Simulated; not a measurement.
# H on Ni(111): change of the work function

Aim: the work function of Ni(111) at several coverages of H (fcc site), and the dipole that each adsorbate carries.

Calculated with an electronic-structure code; plane-wave DFT, PBE, built-in PAW.

### 1. Starting point

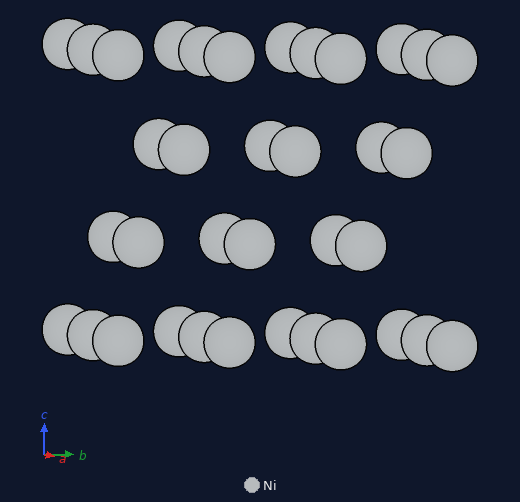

Start, viewed from the side, with the c axis up; nickel light grey. 2×3×1 cells are drawn. Some periodic images of atoms are drawn too.

The cell holds 4 atoms: 4 Ni. Its edges and angles: a = 2.489 Å, b = 2.489 Å, c = 24.097 Å, α = 90.0°, β = 90.0°, γ = 60.0°. Vacuum lies along c.

Coordinates:

```cif
data_structure
_symmetry_space_group_name_H-M 'P 1'
_symmetry_Int_Tables_number 1
_cell_length_a 2.4890
_cell_length_b 2.4890
_cell_length_c 24.0968
_cell_angle_alpha 90.000
_cell_angle_beta 90.000
_cell_angle_gamma 60.000
_cell_volume 129.28
loop_
_atom_site_label
_atom_site_type_symbol
_atom_site_fract_x
_atom_site_fract_y
_atom_site_fract_z
_atom_site_occupancy
Ni1 Ni 0.00000 0.00000 0.37349 1
Ni2 Ni 0.33333 0.33333 0.45783 1
Ni3 Ni 0.66667 0.66667 0.54217 1
Ni4 Ni 0.00000 0.00000 0.62651 1
```

### 2. The clean slab

The bare slab comes first, as the zero from which every change is counted. The two lowest layers are held at bulk places and the upper ones relax. The dipole correction removes the false field that a one-sided slab makes across the periodic vacuum, so each face gets a flat vacuum level of its own.

File input.yaml:

```yaml
crystal:
  lattice:
    - [2.4890158698, 0.0, 0.0]
    - [1.2445079349, 2.1555509736, 0.0]
    - [0.0, 0.0, 24.0968188426]
  atoms:
    - { symbol: Ni, position: [0.0, 0.0, 0.3734932839], spin: 0.7 }
    - { symbol: Ni, position: [0.3333333333, 0.3333333333, 0.4578310946], spin: 0.7 }
    - { symbol: Ni, position: [0.6666666667, 0.6666666667, 0.5421689054], spin: 0.7 }
    - { symbol: Ni, position: [0.0, 0.0, 0.6265067161], spin: 0.7 }
magnetization:
  spin_polarized: true
kpoints:
  mp_grid: { grid: [12, 12, 1] }
hamiltonian:
  xc: pbe
scf:
  occupations: { method: fermi_dirac, width: 0.1 }
  convergence: { dr2_threshold: 1.0e-08 }
efield:
  axis: 3
  dipole_correction: true
  ramp_position: 0.97
  ramp_width: 0.06
relax:
  f_tol: 0.02
  max_steps: 60
  constraints: [{ sites: [0, 1] }]
output:
  write_potential: true
  write_density: true
  volumetric_format: npy
```

On the command line:

```
> dft run input.yaml --threads 4 --pin off --max-ram 16384MiB --backend cpu --events-out ev --progress --plain --runs-dir out
```

Numbers of over 12 decimals in the logs are rounded to 6 here.

The log of the run:

```text
Engine: dft, aarch64-unknown-linux-gnu
Pseudopotentials: kind: paw
Pseudopotential: Ni, paw, valence charge 18, recommended cutoff 420 eV (normal), Ni.paw
Functional definition: PBE
  parameter kappa = 0.804
  parameter beta = 0.066725
  exchange = pbe_x(kappa = kappa, mu = beta*pi^2/3)
  correlation = pbe_c(beta = beta)
Crystal: 4 atoms, lattice volume = 129.284 Å³
Basis set: ecut = 420 eV, 2439 PW (Γ), exchange–correlation on 36×36×324 points (8 copies of the dense FFT grid, shifted against one another)
Bands: 45, of which v1, the nominal top of the filled ones, is band 36 counted from 1 (35 counted from 0)
Symmetry: 6 space group operations
k-points: 19 of 144 (time reversal used)
Non-local potential: Ni, projectors of the file, l = 0: 3, l = 1: 2, l = 2: 3, l = 3: 1
PAW form: soft (Blöchl's): semilocal exchange-correlation on the pseudo side does not see the compensation charge
PAW one-centre angular grid: Ni, 590 points (default); XC on 64 Gauss nodes
Initial density: superposition of atomic densities (neutral atoms: chi_scale 0, normalization atom)
Starting moments: Σ|m| = 2.8 μB on 4 of 4 sites
Initial wavefunctions: pseudopotential atomic-orbital guess
Functional: x = pbe(κ = 0.804, μ = 0.219515), c = pbe(β = 0.066725)
SCF iter   1: F=—  HF=-23353.905145 eV  |F-HF|=—  |Δ(HF+E_count)|=         —  Δρ=2.86e-2 (↑1.12e-2 ↓2.86e-2)  dr2=2.62e0  dr2_m=2.76e-1  M=2.997 μB ∫|m|=3.146 μB  β_m=1.00  ethr=3.10e-3  p=0.000 e·Å  D=3.58e-13 V/Å  ΔV_dip=-0.00 eV  dr2_dipole=4.80e-7  V_vac-E_F(+/−)=7.25/7.25 eV  ⟨swp⟩=10.9  Hψ=8806  notcnv=0  defer=16
Mixer restart at iter 1: flushing history
efield: sawtooth ramp at fractional position 0.9700 (set: `efield.ramp_position`, or a place that a band, a saddle search or an elastic batch's reference lends), width 0.0600; the density the first Hamiltonian is built on has a dipole p = 0.000 e·Å; the dipole correction subtracts the counter field D = 3.58e-13 V/Å, which shifts the + side's vacuum level by -0.00 eV against the − side's; the planar-averaged density in the ramp window peaks in size at 7.6e-6 e/Å³
preconditioner: auto → LDOS  [metal: Δε(μ)=0.005 eV  Ē_g=7.174 eV  σ=0.100 eV  W_gap=0.01  n_scr=18 (ndim 8)  ℏωp=20.7 eV  f_vac=0.604  D(μ)=7.90/eV (n_scr^D=102)]
spin=Collinear: LDOS preconditioning applied to the charge; magnetization (m = ρ↑ − ρ↓) channel mixes plain (no charge-response kernel on spin).
SCF iter   2: F=—  HF=-23354.537091 eV  |F-HF|=—  |Δ(HF+E_count)|=   6.32e-1  Δρ=1.21e-2 (↑1.21e-2 ↓9.37e-3)  dr2=4.70e-1  dr2_m=6.08e-3  M=2.950 μB ∫|m|=3.239 μB  β_m=0.32  ethr=3.10e-3  p=-0.000 e·Å  D=-1.18e-5 V/Å  ΔV_dip=0.00 eV  dr2_dipole=1.68e-7  V_vac-E_F(+/−)=6.45/6.45 eV  ⟨swp⟩=2.3  Hψ=2954  notcnv=0  defer=39
density mixer auto → msr1: a metal under ldos (density of states about μ 3.85 of a free-electron gas's, 18 screened modes)
SCF iter   3: F=—  HF=-23355.900691 eV  |F-HF|=—  |Δ(HF+E_count)|=    1.36e0  Δρ=6.31e-3 (↑6.31e-3 ↓4.98e-3)  dr2=1.22e-1  dr2_m=5.55e-3  M=2.942 μB ∫|m|=3.263 μB  β_m=0.52  ethr=6.53e-4  p=-0.000 e·Å  D=-2.13e-7 V/Å  ΔV_dip=0.00 eV  dr2_dipole=6.03e-9  V_vac-E_F(+/−)=6.01/6.01 eV  ⟨swp⟩=3.0  Hψ=2841  notcnv=0  defer=40
SCF iter   4: F=—  HF=-23357.393574 eV  |F-HF|=—  |Δ(HF+E_count)|=         —  Δρ=6.98e-3 (↑4.12e-3 ↓6.98e-3)  dr2=1.03e-1  dr2_m=3.75e-3  M=2.826 μB ∫|m|=3.215 μB  β_m=0.52  ethr=1.70e-4  p=-0.000 e·Å  D=-2.46e-6 V/Å  ΔV_dip=0.00 eV  dr2_dipole=3.15e-9  V_vac-E_F(+/−)=5.44/5.44 eV  ⟨swp⟩=3.7  Hψ=3872  notcnv=0  defer=38
SCF iter   5: F=—  HF=-23357.642354 eV  |F-HF|=—  |Δ(HF+E_count)|=   2.49e-1  Δρ=4.88e-3 (↑1.50e-3 ↓4.88e-3)  dr2=3.19e-2  dr2_m=5.57e-3  M=2.736 μB ∫|m|=3.135 μB  β_m=0.76  ethr=1.43e-4  p=0.000 e·Å  D=1.02e-6 V/Å  ΔV_dip=-0.00 eV  dr2_dipole=4.32e-9  V_vac-E_F(+/−)=5.26/5.26 eV  ⟨swp⟩=2.4  Hψ=2763  notcnv=0  defer=40
SCF iter   6: F=—  HF=-23357.693928 eV  |F-HF|=—  |Δ(HF+E_count)|=   5.16e-2  Δρ=2.88e-3 (↑1.47e-3 ↓2.88e-3)  dr2=1.26e-2  dr2_m=1.52e-3  M=2.669 μB ∫|m|=3.070 μB  β_m=0.86  ethr=4.44e-5  p=-0.000 e·Å  D=-5.89e-6 V/Å  ΔV_dip=0.00 eV  dr2_dipole=2.14e-8  V_vac-E_F(+/−)=5.15/5.15 eV  ⟨swp⟩=2.2  Hψ=2708  notcnv=0  defer=40
SCF iter   7: F=—  HF=-23357.694448 eV  |F-HF|=—  |Δ(HF+E_count)|=   5.20e-4  Δρ=2.31e-3 (↑1.35e-3 ↓2.31e-3)  dr2=9.68e-3  dr2_m=5.46e-4  M=2.662 μB ∫|m|=3.065 μB  β_m=0.72  ethr=1.75e-5  p=0.000 e·Å  D=1.37e-5 V/Å  ΔV_dip=-0.00 eV  dr2_dipole=5.06e-8  V_vac-E_F(+/−)=5.06/5.06 eV  ⟨swp⟩=2.7  Hψ=3609  notcnv=0  defer=46
SCF iter   8: F=—  HF=-23357.693229 eV  |F-HF|=—  |Δ(HF+E_count)|=   1.22e-3  Δρ=4.06e-4 (↑1.85e-4 ↓4.06e-4)  dr2=3.64e-4  dr2_m=1.71e-5  M=2.660 μB ∫|m|=3.064 μB  β_m=0.68  ethr=1.34e-5  p=-0.000 e·Å  D=-3.62e-6 V/Å  ΔV_dip=0.00 eV  dr2_dipole=1.02e-8  V_vac-E_F(+/−)=5.09/5.09 eV  ⟨swp⟩=2.0  Hψ=2577  notcnv=0  defer=48
SCF iter   9: F=—  HF=-23357.693190 eV  |F-HF|=—  |Δ(HF+E_count)|=   3.90e-5  Δρ=1.79e-4 (↑7.00e-5 ↓1.79e-4)  dr2=3.02e-5  dr2_m=1.70e-5  M=2.661 μB ∫|m|=3.067 μB  β_m=0.69  ethr=5.05e-7  p=0.000 e·Å  D=3.89e-6 V/Å  ΔV_dip=-0.00 eV  dr2_dipole=1.53e-8  V_vac-E_F(+/−)=5.09/5.09 eV  ⟨swp⟩=3.2  Hψ=3585  notcnv=0  defer=48
SCF iter  10: F=—  HF=-23357.693186 eV  |F-HF|=—  |Δ(HF+E_count)|=   3.73e-6  Δρ=5.06e-5 (↑4.29e-5 ↓5.06e-5)  dr2=1.84e-6  dr2_m=2.32e-6  M=2.661 μB ∫|m|=3.067 μB  β_m=0.80  ethr=4.19e-8  p=-0.000 e·Å  D=-3.67e-6 V/Å  ΔV_dip=0.00 eV  dr2_dipole=5.53e-9  V_vac-E_F(+/−)=5.08/5.08 eV  ⟨swp⟩=2.1  Hψ=2621  notcnv=0  defer=48
SCF iter  11: F=—  HF=-23357.693187 eV  |F-HF|=—  |Δ(HF+E_count)|=   9.70e-7  Δρ=2.05e-5 (↑1.28e-5 ↓2.05e-5)  dr2=6.07e-7  dr2_m=1.91e-7  M=2.661 μB ∫|m|=3.067 μB  β_m=0.87  ethr=2.55e-9  p=0.000 e·Å  D=7.88e-6 V/Å  ΔV_dip=-0.00 eV  dr2_dipole=2.87e-8  V_vac-E_F(+/−)=5.08/5.08 eV  ⟨swp⟩=2.1  Hψ=2535  notcnv=0  defer=48
SCF iter  12: F=—  HF=-23357.693187 eV  |F-HF|=—  |Δ(HF+E_count)|=   2.51e-7  Δρ=1.80e-5 (↑1.51e-5 ↓1.80e-5)  dr2=9.33e-7  dr2_m=1.72e-8  M=2.661 μB ∫|m|=3.067 μB  β_m=0.65  ethr=8.43e-10  p=-0.000 e·Å  D=-1.24e-5 V/Å  ΔV_dip=0.00 eV  dr2_dipole=7.47e-8  V_vac-E_F(+/−)=5.08/5.08 eV  ⟨swp⟩=2.5  Hψ=3401  notcnv=0  defer=48
SCF iter  13: F=—  HF=-23357.693187 eV  |F-HF|=—  |Δ(HF+E_count)|=   2.13e-7  Δρ=3.08e-6 (↑2.15e-6 ↓3.08e-6)  dr2=3.91e-8  dr2_m=2.54e-9  M=2.661 μB ∫|m|=3.067 μB  β_m=0.82  ethr=8.43e-10  p=-0.000 e·Å  D=-2.09e-6 V/Å  ΔV_dip=0.00 eV  dr2_dipole=9.96e-9  V_vac-E_F(+/−)=5.08/5.08 eV  ⟨swp⟩=2.1  Hψ=2507  notcnv=0  defer=48
[...]
density mixer auto → msr1: a metal under ldos (density of states about μ 3.54 of a free-electron gas's, 18 screened modes)
SCF iter   3: F=—  HF=-23357.695252 eV  |F-HF|=—  |Δ(HF+E_count)|=   3.47e-6  Δρ=3.61e-4 (↑3.61e-4 ↓2.26e-4)  dr2=1.98e-4  dr2_m=3.76e-5  M=2.664 μB ∫|m|=3.069 μB  β_m=0.44  ethr=1.15e-6  p=0.001 e·Å  D=1.05e-3 V/Å  ΔV_dip=-0.03 eV  dr2_dipole=3.96e-5  V_vac-E_F(+/−)=5.05/5.08 eV  ⟨swp⟩=1.8  Hψ=2163  notcnv=0  defer=48
SCF iter   4: F=—  HF=-23357.695307 eV  |F-HF|=—  |Δ(HF+E_count)|=   5.46e-5  Δρ=1.71e-4 (↑1.71e-4 ↓1.57e-4)  dr2=3.30e-5  dr2_m=2.06e-5  M=2.663 μB ∫|m|=3.067 μB  β_m=0.46  ethr=2.74e-7  p=0.001 e·Å  D=8.26e-4 V/Å  ΔV_dip=-0.02 eV  dr2_dipole=2.43e-8  V_vac-E_F(+/−)=5.06/5.08 eV  ⟨swp⟩=1.5  Hψ=1921  notcnv=0  defer=48
SCF iter   5: F=—  HF=-23357.695322 eV  |F-HF|=—  |Δ(HF+E_count)|=   1.50e-5  Δρ=7.39e-5 (↑5.22e-5 ↓7.39e-5)  dr2=5.11e-6  dr2_m=4.02e-6  M=2.662 μB ∫|m|=3.067 μB  β_m=0.61  ethr=4.58e-8  p=0.000 e·Å  D=6.00e-4 V/Å  ΔV_dip=-0.01 eV  dr2_dipole=8.35e-7  V_vac-E_F(+/−)=5.07/5.08 eV  ⟨swp⟩=2.1  Hψ=2952  notcnv=0  defer=48
SCF iter   6: F=—  HF=-23357.695328 eV  |F-HF|=—  |Δ(HF+E_count)|=   6.07e-6  Δρ=4.54e-5 (↑4.33e-5 ↓4.54e-5)  dr2=5.56e-6  dr2_m=7.72e-7  M=2.661 μB ∫|m|=3.066 μB  β_m=0.57  ethr=7.10e-9  p=0.000 e·Å  D=4.49e-4 V/Å  ΔV_dip=-0.01 eV  dr2_dipole=1.56e-7  V_vac-E_F(+/−)=5.07/5.08 eV  ⟨swp⟩=3.1  Hψ=3518  notcnv=0  defer=48
SCF iter   7: F=—  HF=-23357.695328 eV  |F-HF|=—  |Δ(HF+E_count)|=   4.70e-7  Δρ=2.52e-5 (↑2.52e-5 ↓1.49e-5)  dr2=2.59e-6  dr2_m=2.45e-7  M=2.661 μB ∫|m|=3.065 μB  β_m=0.52  ethr=7.10e-9  p=0.000 e·Å  D=3.65e-4 V/Å  ΔV_dip=-0.01 eV  dr2_dipole=9.20e-7  V_vac-E_F(+/−)=5.07/5.08 eV  ⟨swp⟩=2.1  Hψ=2796  notcnv=0  defer=48
SCF iter   8: F=—  HF=-23357.695328 eV  |F-HF|=—  |Δ(HF+E_count)|=   1.08e-7  Δρ=1.02e-5 (↑9.82e-6 ↓1.02e-5)  dr2=4.18e-8  dr2_m=1.01e-7  M=2.661 μB ∫|m|=3.065 μB  β_m=0.69  ethr=3.59e-9  p=0.000 e·Å  D=3.80e-4 V/Å  ΔV_dip=-0.01 eV  dr2_dipole=2.27e-9  V_vac-E_F(+/−)=5.07/5.08 eV  ⟨swp⟩=2.4  Hψ=2355  notcnv=0  defer=48
SCF iter   9: F=—  HF=-23357.695329 eV  |F-HF|=—  |Δ(HF+E_count)|=   1.88e-7  Δρ=4.90e-6 (↑4.07e-6 ↓4.90e-6)  dr2=1.37e-7  dr2_m=1.16e-8  M=2.660 μB ∫|m|=3.065 μB  β_m=0.62  ethr=5.81e-11  p=0.000 e·Å  D=3.76e-4 V/Å  ΔV_dip=-0.01 eV  dr2_dipole=2.33e-9  V_vac-E_F(+/−)=5.07/5.08 eV  ⟨swp⟩=3.1  Hψ=3695  notcnv=0  defer=48
SCF iter  10: F=—  HF=-23357.695329 eV  |F-HF|=—  |Δ(HF+E_count)|=   1.76e-9  Δρ=2.50e-6 (↑2.50e-6 ↓2.27e-6)  dr2=2.53e-8  dr2_m=3.14e-9  M=2.660 μB ∫|m|=3.065 μB  β_m=0.56  ethr=5.81e-11  p=0.000 e·Å  D=3.70e-4 V/Å  ΔV_dip=-0.01 eV  dr2_dipole=7.75e-9  V_vac-E_F(+/−)=5.07/5.08 eV  ⟨swp⟩=2.3  Hψ=3262  notcnv=0  defer=48
SCF iter  11: F=—  HF=-23357.695329 eV  |F-HF|=—  |Δ(HF+E_count)|=   3.96e-9  Δρ=1.37e-6 (↑1.37e-6 ↓1.25e-6)  dr2=3.07e-9  dr2_m=1.07e-9  M=2.660 μB ∫|m|=3.065 μB  β_m=0.56  ethr=3.52e-11  p=0.000 e·Å  D=3.74e-4 V/Å  ΔV_dip=-0.01 eV  dr2_dipole=4.12e-10  V_vac-E_F(+/−)=5.07/5.08 eV  ⟨swp⟩=2.0  Hψ=2494  notcnv=0  defer=48
SCF iter  12: F=—  HF=-23357.695329 eV  |F-HF|=—  |Δ(HF+E_count)|=  3.27e-11  Δρ=9.58e-7 (↑9.58e-7 ↓4.74e-7)  dr2=1.33e-9  dr2_m=5.63e-10  M=2.660 μB ∫|m|=3.065 μB  β_m=0.78  ethr=4.27e-12  p=0.000 e·Å  D=3.75e-4 V/Å  ΔV_dip=-0.01 eV  dr2_dipole=6.93e-11  V_vac-E_F(+/−)=5.07/5.08 eV  ⟨swp⟩=2.1  Hψ=2475  notcnv=0  defer=48
SCF iter  13: F=—  HF=-23357.695329 eV  |F-HF|=—  |Δ(HF+E_count)|=   1.54e-9  Δρ=2.68e-6 (↑4.01e-7 ↓2.68e-6)  dr2=1.69e-8  dr2_m=1.71e-9  M=2.660 μB ∫|m|=3.065 μB  β_m=0.89  ethr=1.84e-12  p=0.000 e·Å  D=3.77e-4 V/Å  ΔV_dip=-0.01 eV  dr2_dipole=1.12e-11  V_vac-E_F(+/−)=5.07/5.08 eV  ⟨swp⟩=2.0  Hψ=2430  notcnv=0  defer=48
SCF iter  14: F=-23357.695329 eV  HF=-23357.695329 eV  |F-HF|=3.15e-9  |Δ(HF+E_count)|=  7.89e-10  Δρ=9.53e-7 (↑4.16e-7 ↓9.53e-7)  dr2=3.21e-9  dr2_m=1.09e-10  M=2.660 μB ∫|m|=3.065 μB  ethr=1.84e-12  p=0.000 e·Å  D=3.78e-4 V/Å  ΔV_dip=-0.01 eV  dr2_dipole=6.19e-10  V_vac-E_F(+/−)=5.07/5.08 eV  ⟨swp⟩=6.3  Hψ=10600  notcnv=0
SCF 3 converged in 14 iterations: F = -23357.695329 eV  dr2 = 3.21e-9
relax step   3: F+E_penalty+E_count = -23357.69532856 eV  Δ(F+E_penalty+E_count) = -7.170e-4 eV  max|allowed force component| = 2.492e-3 eV/Å  Δτ_max = 0.0193 Å  (14 SCF iters, accepted)
NSCF: frozen V_eff on 19 k-points
the band table was solved once a step of the walk had ended and its energy, with any forces and stress, was formed, with the checks that follow a solve (9208 applications of the Hamiltonian). They found nothing against the state; the energy, forces and stress were not computed again (output.eigenvalues in the input reference)
WARN: The output density's exchange-correlation potential varies sharply where the density is thin. Do not read a vacuum level from v_tot or v_xc, or from such a field of the output density. On a cell that repeats whose density bears no net charge and no dipole along the vacuum's axis use v_es (v_loc + v_h of the components); under efield.dipole_correction with no amplitude use v_es + v_field, which holds any externa [...]
SCF converged after 14 iterations
Magnetization: 2.6604 μB (37.3302 up, 34.6698 down)
Absolute magnetization: 3.0681 μB (∫|ρ↑−ρ↓|, with the PAW one-centre terms)
Spin contamination: 0.0397 ħ² per cell (⟨S²⟩ above its minimum at these occupations)
Per-site moments (μB) at R_I (Å): [(0.697093, 1.026719), (0.715500, 1.024444), (0.716982, 1.017614), (0.700574, 1.017614)]
Free energy (F): -23357.695329 eV
Harris-Foulkes:  -23357.695329 eV  (|F-HF|=3.15e-9)
Internal energy: -23357.459514 eV  (E = F + TS)
E sigma→0 (E₀):  -23357.577421 eV
Entropy (-TS):   -0.235815 eV (-58.954 meV/atom)
Fermi energy:    2.806611 eV
Dipole field:    D = 0.000420 V/Å  (p = 0.000300 e·Å, saw-weighted, corrected)
Work function:   Φ+ = 5.0720 eV   Φ− = 5.0821 eV
Levels:          The Fermi level and band energies are counted from a zero that moves with the ramp; work functions are not
--- Per-component energies (eV) ---
  E_band       = -2233.047890
  E_kinetic    = 1126.070206
  E_local      = -172553.846970  (includes V_loc(G=0)·N_el)
  E_nonlocal   = 2547.333296
  E_hartree    = 84594.354199
  E_xc         = -336.334423
  E_vxc        = -433.429848  (∫ρ·V_xc dr)
  E_paw        = -6522.740071  (= ΣΔE_a)
  E_vpaw       = -2107.890488  (= ΣTr[D̂ρ^β])
  E_aug_tail   = 0.002094  (compensation charges beyond the density's cutoff)
  E_efield     = 0.000000  (sawtooth field / dipole correction)
  E_vefield    = 0.000307  (∫n·V_field dr)
  E_ewald      = 67787.702154
  E_smearing   = -0.235815  (= −TS)
  E_closure    = -0.000000  (closes the sum)
  Σ components = -23357.695329   (vs F -23357.695329, Δ=0.00e0)
--- Forces (eV/Å), atoms counted from 1 ---
  atom   1  Ni    -0.00000000    -0.00000000     0.14360102
  atom   2  Ni    -0.00000000     0.00000000    -0.14452175
  atom   3  Ni     0.00000000    -0.00000000    -0.00158484
  atom   4  Ni     0.00000000     0.00000000     0.00249224
  max |Σ_I F_I| component: 1.33e-5 eV/Å
--- Band table (eV; the first three rows and the last of 38) ---
  k-point 0 ↑: bands = [... 32 lower, 1.4980, 1.6464, 1.6464, 2.0208, 2.0208, 2.1301, 2.1788, 2.1788, ... 5 higher]
  k-point 1 ↑: bands = [... 32 lower, 1.4402, 1.5080, 1.6627, 1.6938, 1.8504, 2.0182, 2.1827, 2.7997, ... 5 higher]
  k-point 2 ↑: bands = [... 32 lower, 1.2167, 1.3936, 1.5035, 1.6730, 2.0108, 2.1822, 2.1914, 3.6577, ... 5 higher]
  k-point 18 ↓: bands = [... 32 lower, 2.7441, 2.8850, 2.8850, 2.8927, 7.8453, 8.0826, 8.0958, 8.8517, ... 5 higher]
--- Relaxed structure (3 steps of the walk, 3 accepted, 0 SCFs on fresh bases) ---
  F+E_penalty+E_count = -23357.69532856 eV   max|allowed force component| = 2.492e-3 eV/Å
  atoms:
    - { symbol: Ni, position: [0.0, 0.0, 0.373493] }
    - { symbol: Ni, position: [0.333333, 0.333333, 0.4578310946] }
    - { symbol: Ni, position: [0.666667, 0.666667, 0.541888] }
    - { symbol: Ni, position: [0, 0.0, 0.625102] }
```

Wall time 29 s (4 threads of Arm Neoverse V1, shared host); peak memory 0.53 GiB; 1.8 min of CPU time.

Relaxation path:

| step | energy less that of the first step (eV) | largest force component (eV/Å) |
| --- | --- | --- |
| 1 | 0.0000 | 0.1468 |
| 2 | -0.0014 | 0.0868 |
| 3 | -0.0021 | 0.0025 |

Forces are held to the 6 operations that the run works with; a distortion that breaks them can't arise in this run.

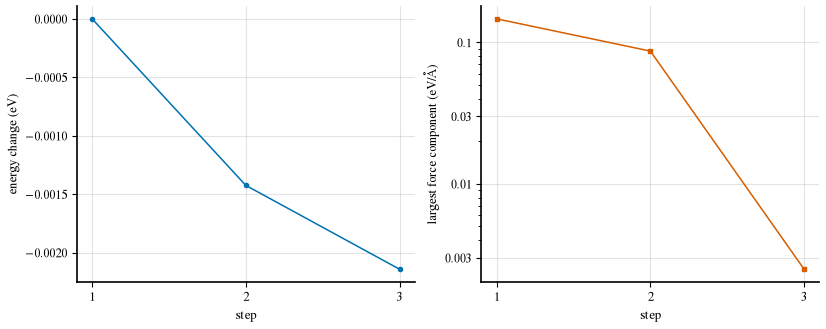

Energy and largest force along the relaxation.

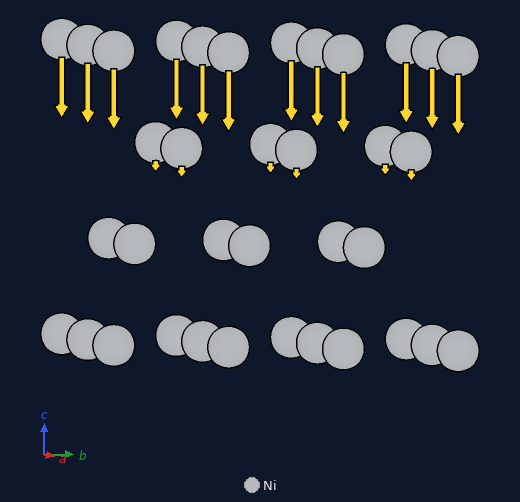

Displacements in the relaxation, exaggerated; the longest in the cell stands for 0.03 Å. 2×3×1 cells are drawn. Some periodic images of atoms are drawn too.

The atoms that moved most (Å):

| atom | dx | dy | dz | length |
| --- | --- | --- | --- | --- |
| Ni4 | 0.000 | 0.000 | -0.034 | 0.034 |
| Ni3 | 0.000 | 0.000 | -0.007 | 0.007 |

This step gave:

```yaml
energy_at_zero_smearing: -23357.5774 eV
total_moment: 2.660 μB
site_moments: 0.6971, 0.7155, 0.7170, 0.7006 μB
work_function_upper_face: 5.072 eV
dipole_along_the_normal: 3.00e-4 e·Å
```

Running mean over 2.032 Å of the planar mean; the ramp of the sawtooth is left out. Table of electron's electrostatic potential energy less the Fermi level by z:

| z (Å) | electron's electrostatic potential energy less the Fermi level (eV) |
| --- | --- |
| 3 | 5.08 |
| 4 | 5.08 |
| 5 | 5.08 |
| 6 | 5.03 |
| 7 | 4.40 |
| 8 | -3.19 |
| 9 | -10.0 |
| 10 | -10.3 |
| 11 | -10.4 |
| 12 | -10.5 |
| 13 | -10.4 |
| 14 | -10.6 |
| 15 | -10.2 |
| 16 | -3.97 |
| 17 | 4.26 |
| 18 | 5.01 |
| 19 | 5.07 |
| 20 | 5.07 |
| 21 | 5.07 |

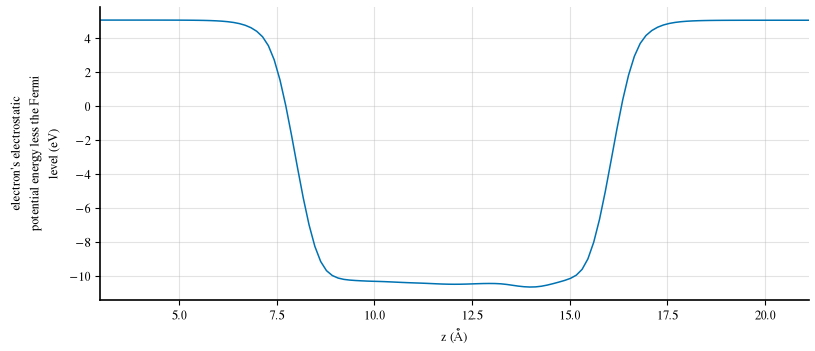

Electron's electrostatic potential energy less the Fermi level against z.

(Continued in part 2 of 4.)

[Logs are printed without paths, hosts, clocks, repeated set-up lines and the standing remarks that a program may print on its own settings, such as how far it seeks lower states.]

[Hosts, paths, dates, database ids (printed as entryN), source tags and the programs' standing remarks are cut or masked in the printed files.]

[Maps of the electrostatic potential energy from the program leave out the sawtooth potential of an applied field or a dipole correction, so their vacuum need not be flat; planar profiles and work functions include it.]
